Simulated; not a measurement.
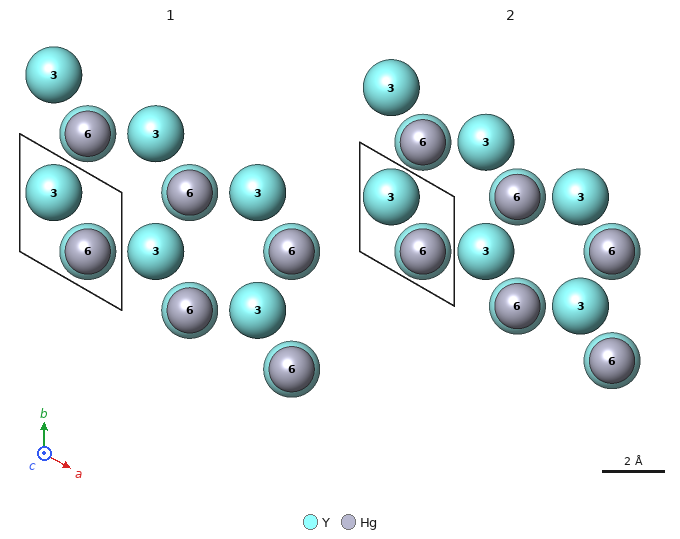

Two geometries of solid Y2Hg (built on the 2H molybdenite_194 type) (coarse preliminary run), drawn at one scale. One is the start of a relaxation, the other its converged end. The picture is a spheres-only view of the cell of the calculation, repeated 3 × 2 × 1 with one cell outlined, seen along the c axis.

All numbers below come from DFT PBE, scalar-relativistic, plane waves, PAW. Settings: plane-wave cutoff 420 eV; k-point mesh 6 × 6 × 2; occupations gaussian; smearing width 0.1 eV; no spin polarisation; cell and atoms relaxed; force threshold 0.04 eV/Å; at most 70 steps.

Which geometry has the lower energy?

Answer. Structure 1 is the relaxed one. Case: 2H molybdenite type (P6_3/mmc, No. 194). The energy falls by 6.644 eV per cell of the calculation in 5 accepted moves (6 points after the start). The largest force component goes from 5.8 to 0.013 eV/Å. The pressure goes from 34.47 to −0.05 GPa. At 1 point the geometry stayed and the basis and grid were re-selected for the new cell (energy shift of 4.7 meV per cell of the calculation at most each time). The largest moves relative to the cell, 0.46 Å, are those of Y atoms. Hg stays in place. The drawn cell changes as follows: a = b 3.525 → 3.799 Å (+7.8 %), c 13.709 → 14.504 Å (+5.8 %); the volume changes by +22.9 %. Among the contacts that change: Y–Y 3.359 → 4.474 Å, Y–Y 4.045 → 3.539 Å, Hg–Y 2.638 → 3.133 Å, Y–Y 3.525 → 3.799 Å. Bond angles that change, for instance: Y–Hg–Y 79.1° → 91.1°, Y–Hg–Y 83.8° → 74.6°, Hg–Y–Hg 83.8° → 74.6°. The space group stays P6_3/mmc (No. 194). Cost: 73 s on 1 thread of Intel(R) Xeon(R) Platinum 8259CL CPU @ 2.50GHz (Skylake/Cascade Lake), on a shared host, peak memory 0.53 GiB.
